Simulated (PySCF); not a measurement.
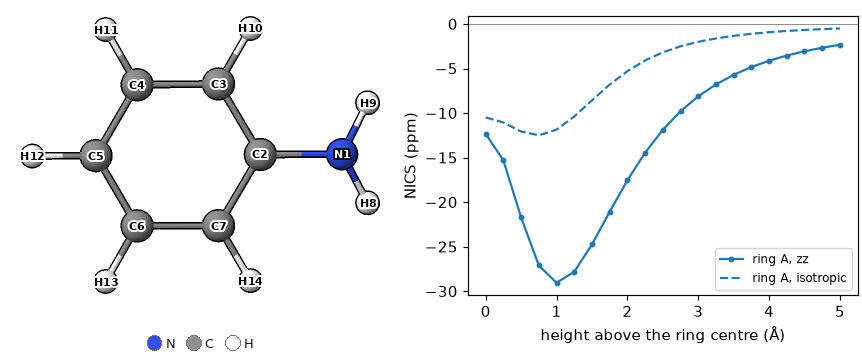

Figure 1: C6H7N, SMILES `Nc1ccccc1`. GIAO NICS scans along the ring normals; ring A: 6-membered ring C2/C3/C4/C5/C6/C7.

Method: HF/def2-SVP; geometry: GFN2-xTB; program: PySCF. No frequency check shows the geometry to be a minimum.

The calculation's input:

```python
import numpy as np
from pyscf import gto, scf, dft
from pyscf.prop import nmr
from pyscf.data import nist

def solve(mol, dm0=None, hcore=None):
    mf = scf.UHF(mol) if mol.spin else scf.RHF(mol)
    mf.conv_tol, mf.max_cycle = 1e-8, 80
    if hcore is not None:
        mf.get_hcore = lambda *args: hcore
    mf.kernel(dm0)
    if not mf.converged:
        mf = mf.newton().run(mf.mo_coeff, mf.mo_occ, max_cycle=30)
    assert mf.converged, 'SCF not converged'
    return mf

mol = gto.M(atom='''
N     -2.30944    -0.00002    -0.07243
C     -0.92972     0.00000     0.00070
C     -0.21907     1.20041     0.00223
C      1.16165     1.19576     0.00126
C      1.86060    -0.00001     0.00117
C      1.16168    -1.19572     0.00126
C     -0.21904    -1.20042     0.00223
H     -2.77033    -0.84697     0.21877
H     -2.77036     0.84689     0.21877
H     -0.76174     2.13551     0.00221
H      1.69675     2.13444     0.00465
H      2.94003     0.00004     0.00269
H      1.69682    -2.13438     0.00465
H     -0.76168    -2.13553     0.00221
''', basis='def2-svp', charge=0, spin=0, verbose=4)
mf = solve(mol)
calc = nmr.RHF(mf)
calc.cphf = True
nuclei = calc.kernel()
mo1 = calc.mo10
# ring centres and points 1 angstrom above and below them
points = np.array([
    [0.4694, 0.0000, 0.0015],
    [0.4695, 0.0000, 1.0015],
    [0.4692, 0.0000, -0.9985],
]) / nist.BOHR
mol.atom_coord = lambda i, unit='Bohr': points[i]
idx = range(len(points))
sigma = (calc.dia(shielding_nuc=idx) + calc.para(mo10=mo1, shielding_nuc=idx)[0]) * nist.ALPHA**2 * 1e6
for p, t in zip(points, sigma):
    print('NICS at %8.4f %8.4f %8.4f  %8.2f ppm' % (*(p * nist.BOHR), -t.trace() / 3))
occ = mf.mo_coeff[:, mf.mo_occ > 0]
dm1 = np.array([mf.mo_coeff @ (2 * x) @ occ.T for x in mo1])
np.savez('result.npz', sigma=sigma, nuclei=nuclei, dm0=mf.make_rdm1(), dm1=dm1, e=mf.e_tot, eps=mf.mo_energy, occ=mf.mo_occ)
```

Launched as:

```sh
OMP_NUM_THREADS=1 python input.py
```

The run took 22 s on 1 thread of Arm Neoverse V1, on a shared host, peak memory 0.42 GiB.

The script gives the values at the ring points; maps and scans were evaluated afterwards from its response orbitals, outside that time.

> Read the scans.

Ring A is strongly diatropic (aromatic): NICSzz reaches −29.0 ppm at 1.00 Å; NICS(0) = −10.5, NICS(1) = −11.8, NICS(1)zz = −29.0 ppm.

> What absolute proton shieldings does the same calculation give?

From 24.9 ppm (H11 and H13) to 29.3 ppm (H8 and H9).
